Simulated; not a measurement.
# The crystal structure of AlGa₃P₄

AlGa₃P₄ in the cubic space group P4̄3m, with a = 5.403 Å. Cell and atoms were relaxed with LDA.

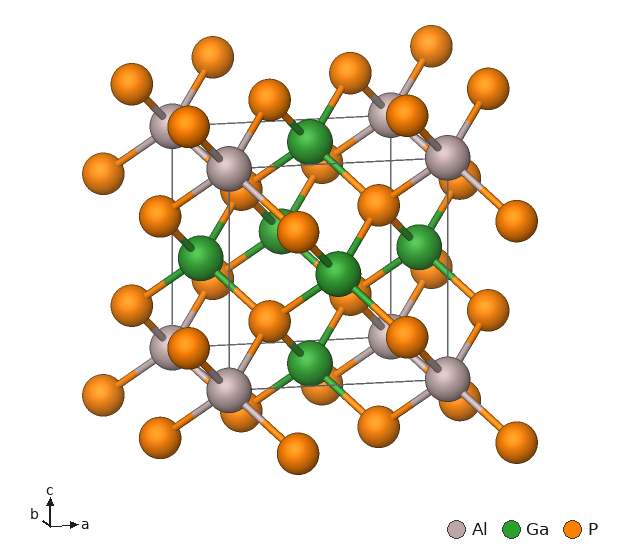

Thin lines mark the conventional cell. Atoms beyond the cell are drawn where they complete the neighbours of those inside.

Around each Al lie four P, at the corners of a regular tetrahedron, 2.34 Å away. Around each Ga lie four P, at the corners of a regular tetrahedron, 2.34 Å away. No two AlP₄ tetrahedra have an atom in common. The GaP₄ tetrahedra share corners with one another. Each P is bound to one Al and three Ga. Taken together, the bonds run through the whole crystal in three dimensions.

With 1 formula unit in a cell of 157.7 Å³ the density is 3.79 g/cm³. The structure was constructed for the calculation and doesn't come from an experiment.

Measured cost: 16 s on 4 threads of Arm Neoverse V1, shared host (cell relaxation, LDA, AlGa3P4, 8 atoms, k-mesh 6×6×6, cutoff 420 eV).
